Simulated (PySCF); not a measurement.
# BrH₅P₂Si₂: NMR shifts at several levels of theory, part 2 of 2

PySCF 2.14.0. Atoms count from 0. The steps go on from the part before.

### Step 9. Nuclear shieldings: PBE0/pcSseg-0

What the job is given:

```
{"job": {"kind": "nmr", "xc": "PBE0", "basis": "pcSseg-0", "pop": true}, "charge": 0, "multiplicity": 1}
Br    -0.532196    -3.580440     1.068714
Si    -0.538352    -1.984917    -0.489397
P     -2.094196    -0.459364     0.159511
Si    -0.142356     0.351445     1.048442
P      1.384931    -0.806509    -0.211203
H     -0.743825    -2.624212    -1.821517
H     -1.848502     0.293443    -1.039059
H     -0.031005    -0.060824     2.476243
H     -0.005081     1.834019     0.935345
H      1.043258     0.002024    -1.348216
```

Level: GIAO PBE0/pcSseg-0 NMR shielding, non-relativistic, gas phase.

Log:

```text
coarse grid: 45344 points
cycle   1  E = -3833.6575233312  dE = -1.367e+00  |g| = 3.974e-01  |ddm| = 3.659e+00
cycle   2  E = -3833.6391389857  dE =  1.838e-02  |g| = 4.606e-01  |ddm| = 2.140e+00
cycle   3  E = -3833.7181584155  dE = -7.902e-02  |g| = 3.638e-02  |ddm| = 1.156e+00
cycle   4  E = -3833.7184505495  dE = -2.921e-04  |g| = 1.047e-02  |ddm| = 8.664e-02
cycle   5  E = -3833.7184905282  dE = -3.998e-05  |g| = 2.482e-03  |ddm| = 2.668e-02
cycle   6  E = -3833.7184928987  dE = -2.370e-06  |g| = 4.556e-04  |ddm| = 6.563e-03
final grid: 87640 points
cycle   7  E = -3833.7183310971  dE = -6.147e-08  |g| = 4.375e-04  |ddm| = 2.697e-03
cycle   8  E = -3833.7183310918  dE =  5.253e-09  |g| = 4.608e-04  |ddm| = 2.323e-03
cycle   9  E = -3833.7183311735  dE = -8.162e-08  |g| = 2.797e-05  |ddm| = 1.162e-03
cycle  10  E = -3833.7183311737  dE = -2.256e-10  |g| = 2.098e-06  |ddm| = 6.044e-05
converged SCF energy = -3833.7183311737

GIAO shielding tensors (ppm)
atom      isotropic    diamagn.    paramagn.     s11        s22        s33       span
  0 Br    2738.119    3117.739    -379.620   2565.505   2680.425   2968.427    402.922
  1 Si     328.100     877.652    -549.552    232.189    353.283    398.827    166.637
  2 P      505.739     963.982    -458.243    309.838    555.564    651.814    341.976
  3 Si     418.438     876.015    -457.578    350.286    414.077    490.951    140.664
  4 P      505.735     962.934    -457.199    310.301    555.274    651.631    341.331
  5 H       26.277      28.489      -2.212     21.761     24.292     32.778     11.018
  6 H       30.205      27.885       2.320     27.428     27.916     35.270      7.842
  7 H       27.156      27.959      -0.803     24.455     24.949     32.064      7.609
  8 H       27.647      27.216       0.431     23.176     25.151     34.614     11.438
  9 H       30.218      27.265       2.952     27.442     27.941     35.271      7.829
```

Wall time 11 s (1 thread of Arm Neoverse V1, shared host); peak memory 0.69 GiB.

Key values: δ Br0 -179, Si1 20.4, Si3 -69.9, P2 -224.3, H5 6.55, H7 5.68 ppm (means over like atoms).

### Step 10. NMR shieldings: PBE0/pcSseg-2

Settings changed since step 9:

```diff
@@ -1,2 +1,2 @@
-{"job": {"kind": "nmr", "xc": "PBE0", "basis": "pcSseg-0", "pop": true}, "charge": 0, "multiplicity": 1}
+{"job": {"kind": "nmr", "xc": "PBE0", "basis": "pcSseg-2", "pop": true}, "charge": 0, "multiplicity": 1}
 Br    -0.532196    -3.580440     1.068714
```

With the program's defaults for keys left out, this is: GIAO PBE0/pcSseg-2 NMR shielding, non-relativistic, gas phase.

Log:

```text
coarse grid: 45344 points
cycle   1  E = -3838.2120590007  dE = -9.678e-01  |g| = 9.600e-01  |ddm| = 2.683e+00
cycle   2  E = -3838.2164228135  dE = -4.364e-03  |g| = 6.038e-01  |ddm| = 5.949e-01
cycle   3  E = -3838.2407213593  dE = -2.430e-02  |g| = 1.404e-01  |ddm| = 4.449e-01
cycle   4  E = -3838.2442834682  dE = -3.562e-03  |g| = 5.584e-02  |ddm| = 1.834e-01
cycle   5  E = -3838.2450900769  dE = -8.066e-04  |g| = 7.848e-03  |ddm| = 5.965e-02
cycle   6  E = -3838.2451029438  dE = -1.287e-05  |g| = 1.363e-03  |ddm| = 8.696e-03
cycle   7  E = -3838.2451034865  dE = -5.427e-07  |g| = 4.254e-04  |ddm| = 2.059e-03
final grid: 87640 points
cycle   8  E = -3838.2450262021  dE = -1.270e-07  |g| = 5.069e-04  |ddm| = 2.296e-03
cycle   9  E = -3838.2450261576  dE =  4.452e-08  |g| = 6.321e-04  |ddm| = 1.246e-03
cycle  10  E = -3838.2450262761  dE = -1.185e-07  |g| = 4.775e-05  |ddm| = 7.312e-04
cycle  11  E = -3838.2450262767  dE = -6.348e-10  |g| = 1.243e-05  |ddm| = 6.808e-05
converged SCF energy = -3838.2450262767

GIAO shielding tensors (ppm)
atom      isotropic    diamagn.    paramagn.     s11        s22        s33       span
  0 Br    2597.065    3123.757    -526.692   2427.315   2601.205   2762.674    335.359
  1 Si     315.499     876.886    -561.386    258.918    321.093    366.486    107.568
  2 P      476.336     966.745    -490.408    368.860    475.450    584.699    215.839
  3 Si     383.569     879.538    -495.969    361.003    377.953    411.752     50.749
  4 P      476.350     967.139    -490.789    369.231    475.145    584.676    215.445
  5 H       24.560      27.254      -2.694     20.333     23.418     29.929      9.595
  6 H       28.617      31.073      -2.456     25.290     27.044     33.516      8.226
  7 H       26.177      28.994      -2.817     23.469     24.632     30.428      6.959
  8 H       25.968      29.166      -3.197     22.743     23.457     31.705      8.962
  9 H       28.630      31.219      -2.590     25.305     27.060     33.523      8.218
```

Wall time 78 s (1 thread of Arm Neoverse V1, shared host); peak memory 1.4 GiB.

This run: δ Br0 -5, Si1 25.8, Si3 -42.3, P2 -179.8, H5 6.68, H8 5.28 ppm (means over like atoms).

### Step 11. Comparing the runs: NMR shifts

Shifts (ppm) of some atoms, chosen among heavy atoms and hydrogens apart, means over like atoms, with basis size and wall time:

| run | H5 | H7 | H6 | Br0 | Si1 | Si3 | P2 | functions | time |
| --- | --- | --- | --- | --- | --- | --- | --- | --- | --- |
| PBE0/6-31G* | 6.53 | 5.31 | 2.50 | -107 | 59.9 | -7.4 | -139.5 | 114 | 17 s |
| PBE0/def2-SVP | 6.59 | 5.08 | 2.21 | -58 | 26.7 | -41.6 | -155.3 | 129 | 18 s |
| PBE0/def2-TZVP | 6.98 | 5.32 | 2.68 | -11 | 26.4 | -42.8 | -184.7 | 226 | 46 s |
| PBE0/cc-pVDZ | 6.62 | 5.04 | 2.36 | -41 | 32.7 | -36.1 | -147.6 | 124 | 21 s |
| PBE0/cc-pVTZ | 6.74 | 5.14 | 2.48 | -13 | 22.9 | -40.4 | -179.3 | 249 | 60 s |
| PBE0/aug-cc-pVDZ | 6.90 | 5.23 | 2.66 | -11 | 28.3 | -37.7 | -163.7 | 189 | 39 s |
| PBE0/pcSseg-0 | 6.55 | 5.68 | 2.62 | -179 | 20.4 | -69.9 | -224.3 | 87 | 11 s |
| PBE0/pcSseg-2 | 6.68 | 5.07 | 2.62 | -5 | 25.8 | -42.3 | -179.8 | 305 | 78 s |

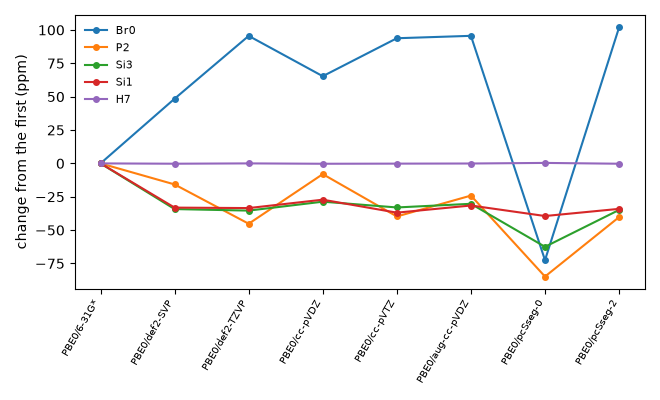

How five of the tabulated atoms move from run to run.

### Step 12. Summary of results

What follows sums up all 2 parts.

| quantity | value |
| --- | --- |
| point group | Cs |
| rotational constants (main isotopes) | 1.84, 0.86, 0.72 GHz |
| 1H shifts against TMS (PBE0/6-31G*, means over atoms taken as alike) | 6.53, 5.31, 5.27, 2.50 ppm |
| 79Br shifts against HBr (PBE0/6-31G*) | -107 ppm |
| 29Si shifts against TMS (PBE0/6-31G*) | 59.9, -7.4 ppm |
| 31P shifts against H3PO4 (PBE0/6-31G*, means over atoms taken as alike) | -139.5 ppm |
| range of the shift of Br0 | -179 to -5 ppm |

What this shows: Single values in the summary come from the first run of each kind that ended normally (PBE0/6-31G*), which need not be the best level. Relaxing lowered the energy by 0.245 eV in 19 steps; the close pair that moved most is P4–H9, from 1.364 to 1.436 Å. At PBE0/6-31G*: Shielding is most anisotropic at Br0 (span 256 ppm, paramagnetic term -434 ppm). In ppm, Br0 moves most: its shift spreads over 174 ppm, from -179 (PBE0/pcSseg-0) to -5 (PBE0/pcSseg-2). Spin-orbit coupling is left out, which matters for shieldings and couplings at and beside the heavy atoms.
